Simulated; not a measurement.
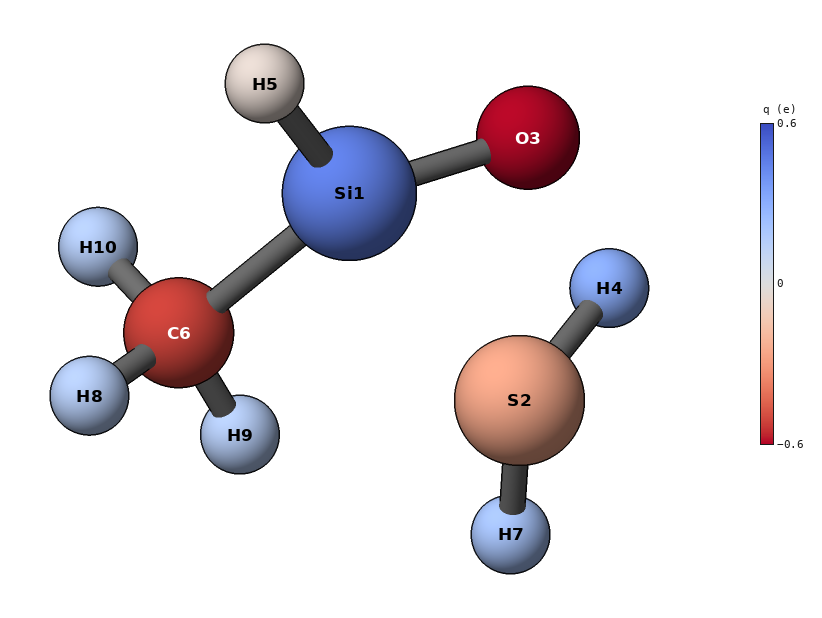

Atoms are coloured by their Mulliken charges. The geometry was computed by a saddle-point search with PBE0-D4/def2-TZVP. Level of theory: RKS PBE0-D4/def2-TZVP.

Which atom carries the highest charge (most positive or least negative)?

Answer. Si1 (0.45 e).

And the lowest?

Answer. O3 (−0.59 e).

Give the Mulliken charges atom by atom.

```csv
atom,value (e)
Si1,0.45
S2,−0.25
O3,−0.59
H4,0.30
H5,−0.04
C6,−0.51
H7,0.20
H8,0.15
H9,0.15
H10,0.15
```

Mulliken values depend strongly on the basis set and can even reverse the polarity of a bond.

The PBE0-D4/def2-TZVP vibrational analysis behind this (10 atoms in its input) took 81 s (wall time) on 4 threads of Arm Neoverse V2. The host was shared, and the program was a development build.
